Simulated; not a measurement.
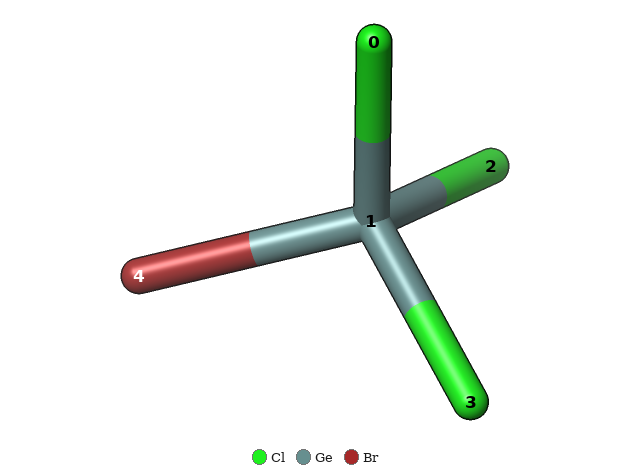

Starting geometry of the run. Atoms are numbered from 0, in the order of the input.

Input:

```yaml
crystal:
  periodic: [false, false, false]
  atoms:
    - {symbol: Cl, position_ang: [-0.912889, -0.257942, 1.891897]}
    - {symbol: Ge, position_ang: [0.005635, -0.035532, -0.004585]}
    - {symbol: Cl, position_ang: [1.798401, -1.164411, -0.041701]}
    - {symbol: Cl, position_ang: [-1.305284, -0.769865, -1.498570]}
    - {symbol: Br, position_ang: [0.464036, 2.154151, -0.388240]}
basis:
  gaussian: {orbitals: def2-SVP}
hamiltonian: {xc: {name: r2SCAN}, dispersion: rvv10}
md: {timestep: 1 fs, n_steps: 30, ensemble: nvt_nose_hoover, temperature: 1000, initial_velocities: maxwell_boltzmann, seed: 152}
```

It was started with:

```sh
dft run in.yaml --threads 4 --pin off --events-out ev --progress --plain --max-ram 10444MiB
```

What the program printed (its end):

```
mean field -164102.15988867 eV, -6030.6431434695 hartree, gradient 8.7e-5 eV, S^2 0.000000; 0 other end points of the search recorded, 0 dependent functions left out
the calculation of the forces begins
reference -164102.15989525 eV, -6030.6431437115 hartree; 59, 59 occupied and 59, 59 virtual orbitals, 1281 factors
md step    29: t =    29.00 fs  T =   462.4 K  F+E_penalty+E_count = -164102.15988867 eV  E_kin = 0.179315 eV  conserved = -164101.98318444 eV  (27 SCF iters)
these checks for a lower state are left out or cut short: starts, cluster_reference, orbital_swaps, neighbouring_geometries, increment
1281 factors; their error is unknown
mean field -164102.15003310 eV, -6030.6427812842 hartree, gradient 8.7e-5 eV, S^2 0.000000; 0 other end points of the search recorded, 0 dependent functions left out
the calculation of the forces begins
reference -164102.15003969 eV, -6030.6427815262 hartree; 59, 59 occupied and 59, 59 virtual orbitals, 1281 factors
1281 factors; their error is unknown
mean field -164102.15003310 eV, -6030.6427812842 hartree, gradient 8.7e-5 eV, S^2 0.000000; 1 other end points of the search recorded, 0 dependent functions left out
the calculation of the forces begins
reference -164102.15003969 eV, -6030.6427815262 hartree; 59, 59 occupied and 59, 59 virtual orbitals, 1281 factors
md step    30: t =    30.00 fs  T =   437.6 K  F+E_penalty+E_count = -164102.15003310 eV  E_kin = 0.169703 eV  conserved = -164101.98318314 eV  (28 SCF iters)
Total energy: -164102.15003969 eV, -6030.6427815262 hartree
Atom 0 at    -0.843134    -0.403893     1.915471 Å, force    -0.313260     0.459634     0.091714 eV/Å
Atom 1 at    -0.044228     0.064556    -0.004440 Å, force     0.482952    -1.149269    -0.201451 eV/Å
Atom 2 at     1.660080    -1.257541    -0.031993 Å, force     0.304715     0.432484    -0.032285 eV/Å
Atom 3 at    -1.224772    -0.940154    -1.497972 Å, force    -0.244608     0.591294     0.059225 eV/Å
Atom 4 at     0.504059     2.244795    -0.403403 Å, force    -0.229799    -0.334143     0.082797 eV/Å
Dipole moment:    -0.045394     0.295497    -0.010604 e Å
```

The calculation finished and met its thresholds.

Cost: a run of the calculation behind this (5 atoms in its input) took 2.4 min on 4 threads of Arm Neoverse V2. The host was shared, and the program was a development build.
